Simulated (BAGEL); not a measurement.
# C3H10OSi (trimethylsilanol), step by step

Aim: a single-point energy (HF/def2-SV(P)), then the energy (NEVPT2(2,2)/def2-SV(P)) of C3H10OSi (trimethylsilanol). 

Program for the calculation: BAGEL 1.2.2.

1 further run of the same task is left out (set aside as unsound or not needed).

**1. The structure to begin with**

C3H10OSi has 15 atoms, charge 0, and is taken as a singlet. SMILES: `C[Si](C)(C)O`. The C3–H11 distance was set to 3.063 Å, away from the relaxed value. At this shape a bond of the SMILES string is far longer than usual.

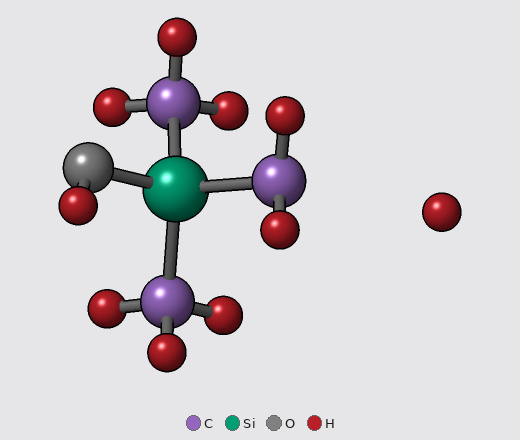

The structure, seen from a chosen angle (carbon purple, silicon teal, oxygen grey, hydrogen red).

**2. A single-point energy at HF/def2-SV(P) (density fitting with svp-jkfit) (run 1)**

Contents of input.json:

```json
{ "bagel" : [

{
  "title" : "molecule",
  "basis" : "def2-sv_p_.json",
  "df_basis" : "svp-jkfit",
  "angstrom" : false,
  "geometry" : [
    { "atom" : "C", "xyz" : [ -2.50349405,  3.21497972, -2.10631519 ] },
    { "atom" : "Si", "xyz" : [  0.99214023,  3.23355573, -2.62833314 ] },
    { "atom" : "C", "xyz" : [  2.63616416,  3.55352415,  0.48408358 ] },
    { "atom" : "C", "xyz" : [  2.03029907,  0.32248932, -4.30739260 ] },
    { "atom" : "O", "xyz" : [  1.79767379,  5.59025207, -4.53457547 ] },
    { "atom" : "H", "xyz" : [ -3.13861211,  4.94389015, -1.16763154 ] },
    { "atom" : "H", "xyz" : [ -3.06585765,  1.62218626, -0.91488067 ] },
    { "atom" : "H", "xyz" : [ -3.51799352,  3.05745215, -3.89856925 ] },
    { "atom" : "H", "xyz" : [  2.07810914,  5.28785810,  1.46095861 ] },
    { "atom" : "H", "xyz" : [  4.68627135,  3.59713903,  0.23647277 ] },
    { "atom" : "H", "xyz" : [  1.35720130, -0.88562015,  3.97084371 ] },
    { "atom" : "H", "xyz" : [  1.58774411, -1.36864548, -3.20638146 ] },
    { "atom" : "H", "xyz" : [  4.06816083,  0.35423672, -4.63932299 ] },
    { "atom" : "H", "xyz" : [  1.09087842,  0.15713829, -6.13883957 ] },
    { "atom" : "H", "xyz" : [  1.41205627,  7.27218391, -3.99122252 ] }
  ]
},
{
  "title" : "hf"
},
{
  "title" : "print",
  "file" : "orbitals.molden",
  "orbitals" : true
}

]}
```

The basis set def2-SV(P) is read from a file made from the Basis Set Exchange's data (not shown).

Command:

```sh
$ BAGEL_NUM_THREADS=1 BAGEL input.json > input.out
```

Standard output:

```text
* using 1 threads per process

  ===============================================================
  ===============================================================

  *** Geometry ***

  { "atom" : "C", "xyz" : [     -2.503494,      3.214980,     -2.106315 ] },
  { "atom" : "Si", "xyz" : [      0.992140,      3.233556,     -2.628333 ] },
  { "atom" : "C", "xyz" : [      2.636164,      3.553524,      0.484084 ] },
  { "atom" : "C", "xyz" : [      2.030299,      0.322489,     -4.307393 ] },
  { "atom" : "O", "xyz" : [      1.797674,      5.590252,     -4.534575 ] },
  { "atom" : "H", "xyz" : [     -3.138612,      4.943890,     -1.167632 ] },
  { "atom" : "H", "xyz" : [     -3.065858,      1.622186,     -0.914881 ] },
  { "atom" : "H", "xyz" : [     -3.517994,      3.057452,     -3.898569 ] },
  { "atom" : "H", "xyz" : [      2.078109,      5.287858,      1.460959 ] },
  { "atom" : "H", "xyz" : [      4.686271,      3.597139,      0.236473 ] },
  { "atom" : "H", "xyz" : [      1.357201,     -0.885620,      3.970844 ] },
  { "atom" : "H", "xyz" : [      1.587744,     -1.368645,     -3.206381 ] },
  { "atom" : "H", "xyz" : [      4.068161,      0.354237,     -4.639323 ] },
  { "atom" : "H", "xyz" : [      1.090878,      0.157138,     -6.138840 ] },
  { "atom" : "H", "xyz" : [      1.412056,      7.272184,     -3.991223 ] },

  Number of auxiliary basis functions:      610

  Since a DF basis is specified, we compute 2- and 3-index integrals:
    o Being stored without compression. Storage requirement is 0.043 GB

  Number of basis functions:       94
  Number of electrons      :       50

    * METHOD: MOLECULE                             0.39

  *** RHF ***

  === Nuclear Repulsion ===
   247.0696565506

      * DIIS with orbital gradients will be used.

  === RHF iteration (def2-sv_p_.json) ===
      0       -482.27227863          0.02021901           0.13
      1       -482.42379258          0.01764588           0.12
      2       -482.74641302          0.00318898           0.14
      3       -482.75732543          0.00202833           0.12
      4       -482.76129430          0.00041191           0.12
      5       -482.76152711          0.00019399           0.12
      6       -482.76158279          0.00007192           0.12
      7       -482.76159384          0.00001997           0.12
      8       -482.76159470          0.00000911           0.13
      9       -482.76159486          0.00000543           0.13
     10       -482.76159493          0.00000236           0.13
     11       -482.76159494          0.00000069           0.13
     12       -482.76159494          0.00000027           0.13
     13       -482.76159494          0.00000009           0.13
     14       -482.76159494          0.00000003           0.12
     15       -482.76159494          0.00000001           0.13
     16       -482.76159494          0.00000001           0.13
    * SCF iteration converged.

    * Permanent dipole moment:
           (    0.012391,    -1.319632,     0.476209) a.u.

    * METHOD: HF                                   2.42

    * METHOD: PRINT                                0.01

  ===============================================================
```

Run time: 3.3 s. Hardware: 1 thread of Arm Neoverse V2, shared host; peak memory 0.17 GiB.

**3. The energy at NEVPT2(2,2)/def2-SV(P) (density fitting with svp-jkfit) (run 2)**

Contents of nevpt2.json:

```json
{ "bagel" : [

{
  "title" : "molecule",
  "basis" : "def2-sv_p_.json",
  "df_basis" : "svp-jkfit",
  "angstrom" : "false",
  "geometry" : [
    { "atom" : "C", "xyz" : [    -2.50349405,     3.21497972,    -2.10631519 ] },
    { "atom" : "Si", "xyz" : [     0.99214023,     3.23355573,    -2.62833314 ] },
    { "atom" : "C", "xyz" : [     2.63616416,     3.55352415,     0.48408358 ] },
    { "atom" : "C", "xyz" : [     2.03029907,     0.32248932,    -4.30739260 ] },
    { "atom" : "O", "xyz" : [     1.79767379,     5.59025207,    -4.53457547 ] },
    { "atom" : "H", "xyz" : [    -3.13861211,     4.94389015,    -1.16763154 ] },
    { "atom" : "H", "xyz" : [    -3.06585765,     1.62218626,    -0.91488067 ] },
    { "atom" : "H", "xyz" : [    -3.51799352,     3.05745215,    -3.89856925 ] },
    { "atom" : "H", "xyz" : [     2.07810914,     5.28785810,     1.46095861 ] },
    { "atom" : "H", "xyz" : [     4.68627135,     3.59713903,     0.23647277 ] },
    { "atom" : "H", "xyz" : [     1.35720130,    -0.88562015,     3.97084371 ] },
    { "atom" : "H", "xyz" : [     1.58774411,    -1.36864548,    -3.20638146 ] },
    { "atom" : "H", "xyz" : [     4.06816083,     0.35423672,    -4.63932299 ] },
    { "atom" : "H", "xyz" : [     1.09087842,     0.15713829,    -6.13883957 ] },
    { "atom" : "H", "xyz" : [     1.41205627,     7.27218391,    -3.99122252 ] }
  ]
},

{
  "title" : "hf"
},

{
  "title" : "casscf",
  "nstate" : 1,
  "nact" : 2,
  "nclosed" : 24,
  "active" : [25, 26],
  "maxiter" : 200,
  "natocc" : "true"
},

{
  "title" : "nevpt2",
  "nstate" : 1,
  "nact" : 2,
  "nclosed" : 24,
  "active" : [25, 26],
  "maxiter" : 200,
  "natocc" : "true",
  "ncore" : 9
},

{
  "title" : "print",
  "file" : "orbitals.molden",
  "orbitals" : "true"
}

]}
```

The basis set def2-SV(P) is read from a file made from the Basis Set Exchange's data (not shown).

Command:

```sh
$ BAGEL_NUM_THREADS=1 BAGEL nevpt2.json > nevpt2.out
```

Standard output:

```text
* using 1 threads per process

  ===============================================================
  ===============================================================

  *** Geometry ***

  { "atom" : "C", "xyz" : [     -2.503494,      3.214980,     -2.106315 ] },
  { "atom" : "Si", "xyz" : [      0.992140,      3.233556,     -2.628333 ] },
  { "atom" : "C", "xyz" : [      2.636164,      3.553524,      0.484084 ] },
  { "atom" : "C", "xyz" : [      2.030299,      0.322489,     -4.307393 ] },
  { "atom" : "O", "xyz" : [      1.797674,      5.590252,     -4.534575 ] },
  { "atom" : "H", "xyz" : [     -3.138612,      4.943890,     -1.167632 ] },
  { "atom" : "H", "xyz" : [     -3.065858,      1.622186,     -0.914881 ] },
  { "atom" : "H", "xyz" : [     -3.517994,      3.057452,     -3.898569 ] },
  { "atom" : "H", "xyz" : [      2.078109,      5.287858,      1.460959 ] },
  { "atom" : "H", "xyz" : [      4.686271,      3.597139,      0.236473 ] },
  { "atom" : "H", "xyz" : [      1.357201,     -0.885620,      3.970844 ] },
  { "atom" : "H", "xyz" : [      1.587744,     -1.368645,     -3.206381 ] },
  { "atom" : "H", "xyz" : [      4.068161,      0.354237,     -4.639323 ] },
  { "atom" : "H", "xyz" : [      1.090878,      0.157138,     -6.138840 ] },
  { "atom" : "H", "xyz" : [      1.412056,      7.272184,     -3.991223 ] },

  Number of auxiliary basis functions:      610

  Since a DF basis is specified, we compute 2- and 3-index integrals:
    o Being stored without compression. Storage requirement is 0.043 GB

  Number of basis functions:       94
  Number of electrons      :       50

    * METHOD: MOLECULE                             0.39

  *** RHF ***

  === Nuclear Repulsion ===
   247.0696565506

      * DIIS with orbital gradients will be used.

  === RHF iteration (def2-sv_p_.json) ===
      0       -482.27227863          0.02021901           0.12
      1       -482.42379258          0.01764588           0.13
      2       -482.74641302          0.00318898           0.14
      3       -482.75732543          0.00202833           0.13
      4       -482.76129430          0.00041191           0.13
      5       -482.76152711          0.00019399           0.13
      6       -482.76158279          0.00007192           0.12
      7       -482.76159384          0.00001997           0.13
      8       -482.76159470          0.00000911           0.13
      9       -482.76159486          0.00000543           0.13
     10       -482.76159493          0.00000236           0.13
     11       -482.76159494          0.00000069           0.13
     12       -482.76159494          0.00000027           0.12
     13       -482.76159494          0.00000009           0.12
     14       -482.76159494          0.00000003           0.13
     15       -482.76159494          0.00000001           0.13
     16       -482.76159494          0.00000001           0.12
    * SCF iteration converged.

    * Permanent dipole moment:
           (    0.012391,    -1.319632,     0.476209) a.u.

    * METHOD: HF                                   2.42

  ---------------------------
      CASSCF calculation
  ---------------------------

    ==== Active orbitals : =====
         Orbital 25
         Orbital 26
    ============================

    * nstate   :      1
    * nclosed  :     24
    * nact     :      2
    * nvirt    :     68
  === CASSCF iteration (def2-sv_p_.json) ===

    * Using the second-order algorithm

      0  0      -482.86149944     6.37e-03      0.04

      1  0      -482.88831202     6.11e-04      0.68

      2  0      -482.88853002     1.18e-04      0.67

      3  0      -482.88853726     2.37e-05      0.66

      4  0      -482.88853755     4.79e-06      0.71

      5  0      -482.88853756     9.67e-07      0.69

      6  0      -482.88853756     1.95e-07      0.65

      7  0      -482.88853756     3.94e-08      0.56

      8  0      -482.88853756     7.96e-09      0.54

    * Second-order optimization converged. *

     guess   0:   closed 1.                   open ..

  === FCI iteration ===

      0  0      -482.73898754     1.00e-01      0.00
      1  0      -482.88634514     1.47e-02      0.00
      2  0 *    -482.88853756     5.64e-16      0.00

     * ci vector, state   0, <S^2> = 0.0000
       2.     0.7992998006
       .2    -0.6009324660

    * METHOD: CASSCF                               5.49

    * freezing 9 orbitals

  === DF-NEVPT2 calculation ===

    * 3-index integral transformation done
    * assembly done

      NEVPT2 correlation energy:   -0.6276833875      0.28

          (+0)     -0.5859256474
          (+0)'    -0.0063466985
          (+1)     -0.0072078584
          (+1)'    -0.0000000000
          (+2)     -0.0000612581
          (-1)     -0.0280719605
          (-1)'     0.0000000000
          (-2)     -0.0000699646

      NEVPT2 total energy:       -483.5162209512

    * METHOD: NEVPT2                               0.52

    * METHOD: PRINT                                0.01

  ===============================================================
```

Run time: 9.3 s. Hardware: 1 thread of Arm Neoverse V2, shared host; peak memory 0.17 GiB.

**4. Results**

| quantity | value |
| --- | --- |
| run 1, HF/def2-SV(P): total energy | -482.76159 Eh |
| run 1, HF/def2-SV(P): dipole moment | 3.57 D |
| run 1, HF/def2-SV(P): HOMO energy | -7.84 eV |
| run 1, HF/def2-SV(P): LUMO energy | -1.29 eV |
| run 1, HF/def2-SV(P): HOMO–LUMO gap | 6.55 eV |
| run 2, NEVPT2(2,2)/def2-SV(P): total energy | -483.51622 Eh |

What this shows: One bond (run 1, HF/def2-SV(P)) is far stretched, which a spin-restricted single reference describes badly; a broken-symmetry solution may lie lower.
